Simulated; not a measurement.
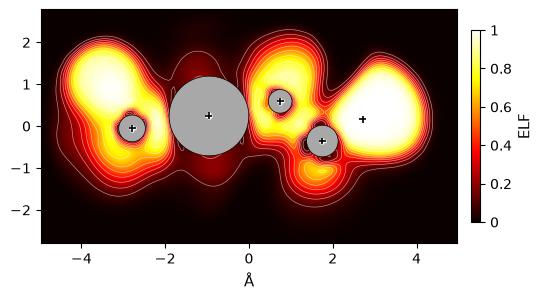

The ELF on a plane through atoms (crosses mark nuclei in the plane; grey discs cover the cores).

These are results of isolated molecule in a Gaussian basis; Hartree-Fock, not measurements.

Candidates:
A. C₁₀ClCo₂O₉Rh
B. CH₆CuNO
C. CH₇B₂FSi

### Which candidate gave the map?

Candidate B: CH₆CuNO on the plane of atoms Cu1, O6 and C7, which holds Cu, N, O, C and H. C–O (1.38 Å): the ELF peaks at about 0.90 between the atoms, as expected for a shared but strongly polarised pair. Cu–O (1.74 Å): the ELF peaks at about 0.85 in the valence shell of O, 0.6 Å from its nucleus, and is about 0.15 at the midpoint.

Run times: 3 timed runs behind this (inputs of 10 to 23 atoms) took 10 s to 7 min of wall time each, on 1 to 8 threads of various Arm Neoverse and Intel Xeon processors. The hosts were shared with other jobs. The program was a development build.
